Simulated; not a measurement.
# Co2Si3Ni: what the fields show

```cif
data_structure
_symmetry_space_group_name_H-M 'P 1'
_symmetry_Int_Tables_number 1
_cell_length_a 2.8578
_cell_length_b 10.0505
_cell_length_c 4.7618
_cell_angle_alpha 90.000
_cell_angle_beta 90.000
_cell_angle_gamma 90.000
_cell_volume 136.77
loop_
_atom_site_label
_atom_site_type_symbol
_atom_site_fract_x
_atom_site_fract_y
_atom_site_fract_z
_atom_site_occupancy
Co1 Co 0.50000 0.83489 0.33518 1
Co2 Co 0.50000 0.16511 0.33518 1
Co3 Co 0.00000 0.33489 0.66482 1
Co4 Co 0.00000 0.66511 0.66482 1
Si1 Si 0.50000 0.50000 0.84347 1
Si2 Si 0.50000 0.83075 0.83977 1
Si3 Si 0.50000 0.16925 0.83977 1
Si4 Si 0.00000 0.33075 0.16023 1
Si5 Si 0.00000 0.66925 0.16023 1
Si6 Si 0.00000 0.00000 0.15653 1
Ni1 Ni 0.50000 0.50000 0.33875 1
Ni2 Ni 0.00000 0.00000 0.66125 1
```

Space group Pmmn; a structure generated by program, which may or may not match a known phase; the program warned that this state isn't the lowest known; spin-polarised.

All numbers below come from an electronic-structure code, DFT PBE, scalar-relativistic, plane waves, PAW.

The density is the valence pseudo-density of a PAW calculation; it isn't the true density close to the nuclei.

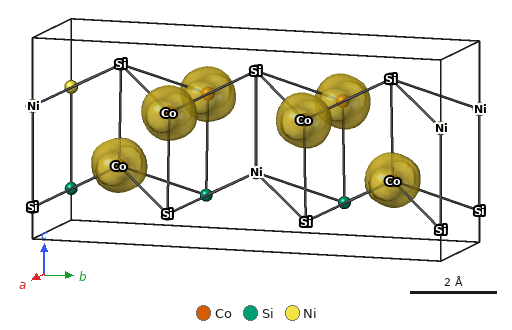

Figure 1. Isosurface of the spin density at +0.08 e/Å³ (yellow), seen slightly off an axis. Sticks mark near contacts.

### Describe the spin distribution.

The spin density sits on Co: +0.4 μB (×4) in one cell of 12 atoms: parallel moments (a ferromagnetic arrangement) in this solution. The cell of the calculation (12 atoms) carries 1.6 μB of net spin moment.

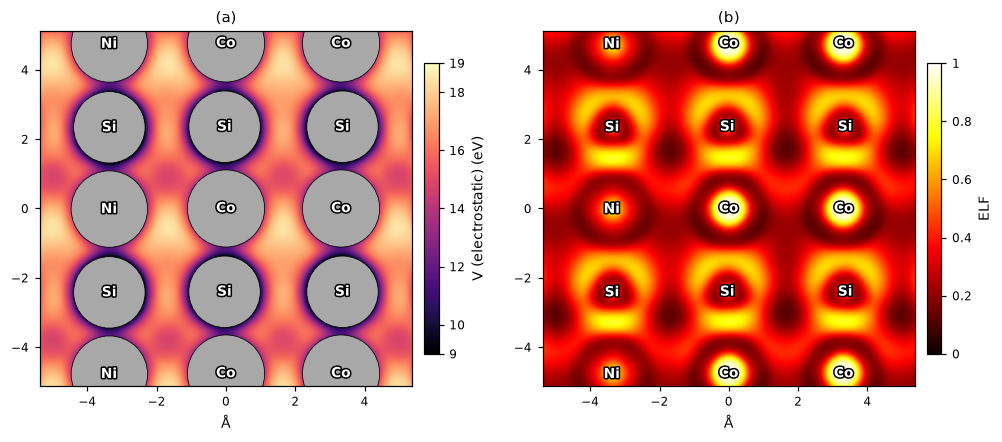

Figure 2. (a) electrostatic potential (local pseudopotential plus Hartree) felt by an electron; (b) electron localisation function on the (100) plane of the conventional cell. Grey discs cover the atomic cores in the potential map.

### What does the map show?

- The plane passes through Co, Si and Ni nuclei.
- Co–Si (2.36 Å): the ELF peaks at about 0.80 in the valence shell of Si, 0.9 Å from its nucleus, and is about 0.50 at the midpoint.
- Si–Ni (2.36 Å): the ELF peaks at about 0.80 in the valence shell of Si, 0.9 Å from its nucleus, and is about 0.50 at the midpoint.
- Co–Si (2.40 Å): the ELF peaks at about 0.65 in the valence shell of Si, 0.9 Å from its nucleus, and is about 0.45 at the midpoint.
- Si–Ni (2.40 Å): the ELF peaks at about 0.65 in the valence shell of Si, 0.9 Å from its nucleus, and is about 0.40 at the midpoint.
- The features right at Co and Ni lie inside the PAW spheres, where the map follows smoothed inner orbitals and isn't to be read closely.
- Outside the cores the potential energy rises away from the atoms and is highest about 1.7 Å from the nearest atoms; its zero is arbitrary.

### Does the calculation give a band gap?

It is gapless in this calculation (a metal or semimetal).

Run time: the run behind this (12 atoms in its input, 3 SCF iterations) took 2.6 min of wall time on 4 threads of Arm Neoverse V2, with a peak memory of 2.2 GiB. The command was `dft run input.yaml --threads 4 --pin off --max-ram 8192MiB --backend cpu --events-out ev --progress --plain --runs-dir out`. The host was shared with other jobs. The program was a development build.
